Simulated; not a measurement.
# Calculations on CH6BClFN

Part 1: Relaxation

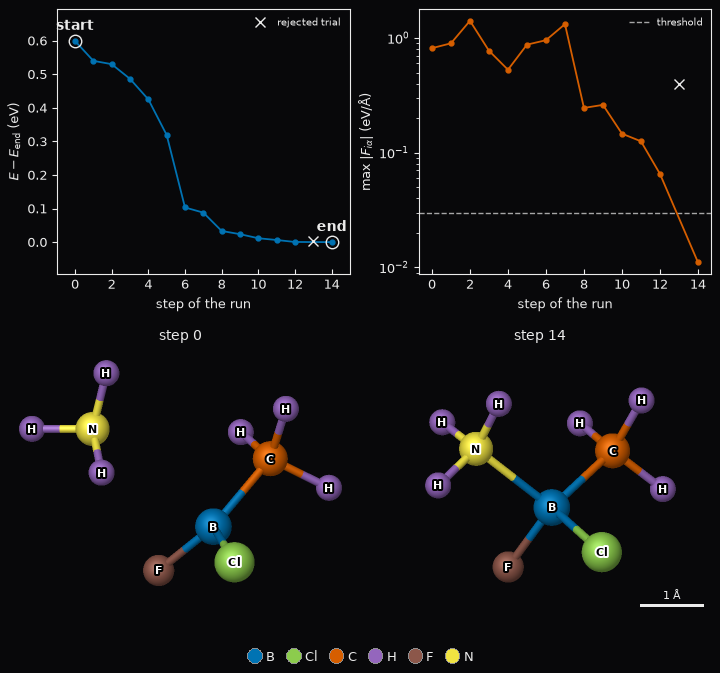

First and last geometry of a relaxation of CH6BClFN, with the history of the run. A ball-and-stick model, seen at a tilt.

The run was meant to prepare an end point of a later path (reaction) calculation, from a guessed geometry; whether the relaxed structure still is that end point isn't judged here.

These are results of RHF/def2-SVP, not measurements. (no spin polarisation; force threshold 0.03 eV/Å; at most 50 steps)

> Did the run converge, and what did it change?

It converged. The largest move after the best rigid fit is that of an H atom, 1.05 Å. By element the largest moves are H 1.05 Å, B 0.57 Å, N 0.53 Å, F 0.35 Å, C 0.32 Å, Cl 0.28 Å. Near-neighbour distances that change, for instance: B–N 2.740 → 1.665 Å, B–F 1.308 → 1.371 Å, B–Cl 1.834 → 1.884 Å, B–C 1.565 → 1.598 Å. New bonds form, among them: B–N (2.74 → 1.66 Å). Bond angles that change, for instance: C–B–F 123.6° → 115.5°, Cl–B–C 120.0° → 114.1°, Cl–B–F 115.4° → 111.5°. The energy falls by 0.599 eV in 13 accepted moves (14 points after the start). Largest force component: 0.82 eV/Å at the start, 0.011 eV/Å at the end. The line search rejected the trial step at point 13 of the run, counted from 0.

```csv
step,"E − E(0), eV","largest force component, eV/Å",note
0,0.0000,0.8151,
1,-0.0593,0.8984,
2,-0.0692,1.4116,
3,-0.1129,0.7743,
4,-0.1741,0.5288,
5,-0.2800,0.8745,
6,-0.4960,0.9567,
7,-0.5114,1.3211,
8,-0.5660,0.2455,
9,-0.5755,0.2610,
10,-0.5877,0.1464,
11,-0.5929,0.1256,
12,-0.5988,0.0653,
13,-0.5944,0.4002,rejected
14,-0.5993,0.0111,
```

Limits of the set-up: the start holds two separate molecules, 2.6 Å apart at their closest, whose relative position is a soft coordinate and is computed without a dispersion correction; Hartree-Fock leaves out electron correlation.

Part 2: Relaxation

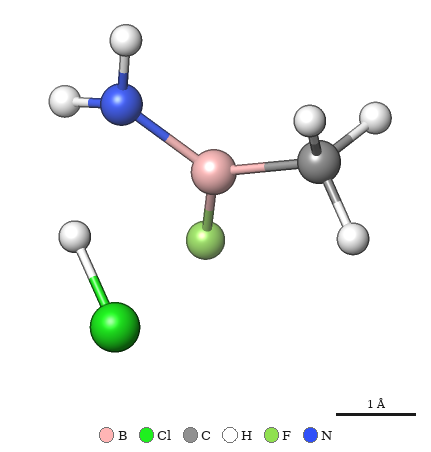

Starting structure of CH₆BClFN. The picture is a ball-and-stick view, seen at a tilt.

The run was meant to prepare an end point of a later path (reaction) calculation, from a guessed geometry; whether the relaxed structure still is that end point isn't judged here.

All numbers below come from RHF/def2-SVP.

Input
```yaml
crystal:
  periodic: [false, false, false]
  atoms:
    - { symbol: B, position_ang: [0.091719, 0.692868, -0.327766] }
    - { symbol: Cl, position_ang: [0.007202, -0.58423, 2.466897] }
    - { symbol: C, position_ang: [1.442443, -0.003984, -0.73037] }
    - { symbol: H, position_ang: [1.380514, -1.083762, -0.589043] }
    - { symbol: H, position_ang: [1.625082, 0.174521, -1.795549] }
    - { symbol: H, position_ang: [2.302627, 0.372992, -0.175771] }
    - { symbol: F, position_ang: [-1.071599, 0.146259, -0.657397] }
    - { symbol: "N", position_ang: [0.012781, 2.006033, 0.346826] }
    - { symbol: H, position_ang: [0.817931, 2.590839, 0.439026] }
    - { symbol: H, position_ang: [-0.854178, 2.506304, 0.355387] }
    - { symbol: H, position_ang: [-0.036522, 0.709859, 2.196359] }
basis:
  gaussian: { orbitals: def2-SVP }
hamiltonian:
  xc: hf
relax:
  f_tol: 0.03
  max_steps: 50
```

Launched with:
```bash
dft run input.yaml --threads 2 --pin off --max-ram 3072MiB --backend cpu --events-out ev --progress --plain --runs-dir out
```

**Where does the relaxation end?**

Over 15 accepted moves (16 points after the start) the energy falls by 24.3 kJ/mol. Largest force component: 2.1 eV/Å at the start, 0.023 eV/Å at the end. The line search rejected the trial step at point 5 of the run, counted from 0. The atom that moves furthest after the best rigid fit is Cl2 (0.96 Å). By element the largest moves are Cl 0.96 Å, F 0.51 Å, H 0.40 Å, B 0.24 Å, C 0.18 Å, N 0.17 Å. Among the contacts that change: B1–N8 1.478 → 1.406 Å, Cl2–H11 1.323 → 1.276 Å, B1–F7 1.327 → 1.334 Å.

History of the run:

| step | E − E(0), kJ/mol | largest force component, eV/Å | note |
| --- | --- | --- | --- |
| 0 | 0.00 | 2.0862 |  |
| 1 | -13.47 | 1.0658 |  |
| 2 | -15.62 | 1.4164 |  |
| 3 | -18.54 | 0.8080 |  |
| 4 | -22.78 | 0.3090 |  |
| 5 | -14.49 | 1.5012 | rejected |
| 6 | -23.54 | 0.1740 |  |
| 7 | -23.85 | 0.1083 |  |
| 8 | -23.98 | 0.0842 |  |
| 9 | -24.06 | 0.0664 |  |
| 10 | -24.12 | 0.0792 |  |
| 11 | -24.16 | 0.0840 |  |
| 12 | -24.20 | 0.0740 |  |
| 13 | -24.24 | 0.0711 |  |
| 14 | -24.27 | 0.0583 |  |
| 15 | -24.29 | 0.0414 |  |
| 16 | -24.32 | 0.0225 |  |

Final geometry:

```xyz
11

B     0.1154    0.7644   -0.5574
Cl   -0.0270   -0.1818    3.3404
C     1.4683    0.0350   -0.9061
H     1.3781   -1.0350   -0.6981
H     1.6723    0.1302   -1.9771
H     2.3293    0.4207   -0.3570
F    -1.0115    0.3392   -1.1305
N    -0.0026    1.8379    0.3435
H     0.7927    2.3121    0.7181
H    -0.8619    2.3411    0.4424
H    -0.1353    0.5638    2.3105
```

After the run, drawn alike:

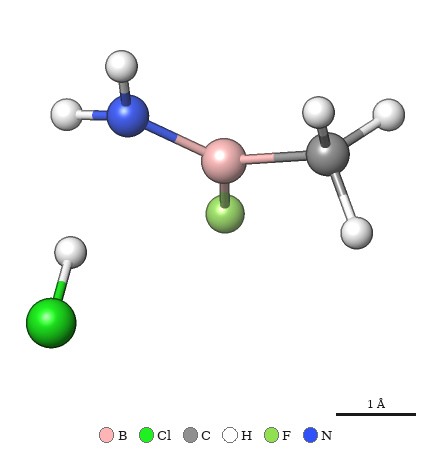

Limits of the set-up: the start holds two separate molecules, 2.3 Å apart at their closest, whose relative position is a soft coordinate and is computed without a dispersion correction; Hartree-Fock leaves out electron correlation.

Part 3: Path

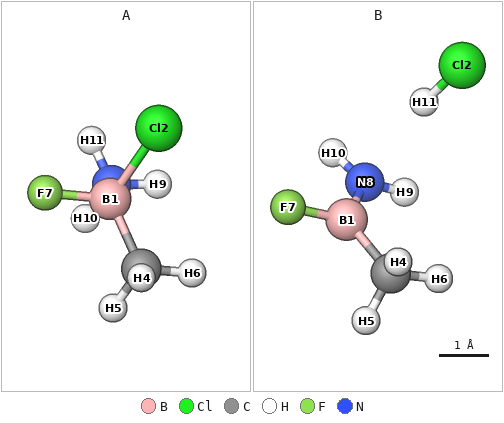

The two relaxed end points of a path for CH6BClFN. The picture is a ball-and-stick view, seen from a free direction.

Theory: RHF/def2-SVP.

Settings: 7 movable images; climbing image; force threshold 0.05 eV/Å; iteration limit 60.

Start:
```xyz
11

B     0.1134    0.2047    0.2403
Cl    0.2329   -0.7458    1.8624
C     1.3804    0.0246   -0.7173
H     1.4445   -1.0157   -1.0430
H     1.2934    0.6395   -1.6204
H     2.3273    0.2670   -0.2278
F    -1.1078    0.0284   -0.3572
N     0.0311    1.7837    0.7620
H     0.8494    2.0452    1.2885
H    -0.0723    2.4121   -0.0203
H    -0.7744    1.8840    1.3616
```

End:
```xyz
11

B     0.1495    0.8460   -0.5622
Cl   -0.2127   -0.3635    3.2476
C     1.4548    0.0388   -0.9205
H     1.2753   -1.0329   -0.7958
H     1.7060    0.1942   -1.9743
H     2.3214    0.3147   -0.3167
F    -0.9841    0.5534   -1.2015
N     0.0798    1.8579    0.4120
H     0.8943    2.2396    0.8463
H    -0.7417    2.4191    0.5204
H    -0.2245    0.4604    2.2732
```

> What barrier does the band find between them, and by what path?

Forward barrier 27.2 kcal/mol, backward barrier 20.8 kcal/mol, with image 4 at the top; the reaction energy is +6.4 kcal/mol. Breaking: B1–Cl2 (1.88 → 2.91 at the top → 4.01 Å), N8–H11 (1.01 → 1.13 at the top → 2.35 Å). Forming: Cl2–H11 (2.86 → 1.74 at the top → 1.28 Å). The band is converged.

Energies of the converged images:

```csv
image,path (Å),E (kcal/mol)
0,0.00,0.0
1,0.70,0.7
2,1.41,1.6
3,2.11,16.1
4,2.82,27.2
5,3.29,14.3
6,3.76,7.8
7,4.23,6.6
8,4.70,6.4
```

The geometry at the top of the path:

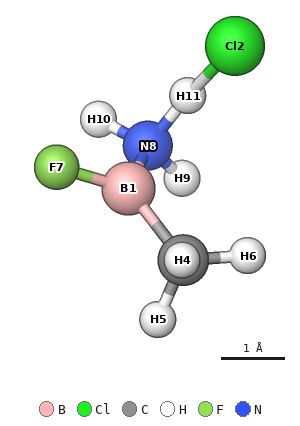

Limits of the set-up: Hartree-Fock leaves out electron correlation.

Cost: 75 s on 2 threads of AMD EPYC 9R45 96-Core Processor (Zen 5), with other jobs on the host, peak memory 0.24 GiB.
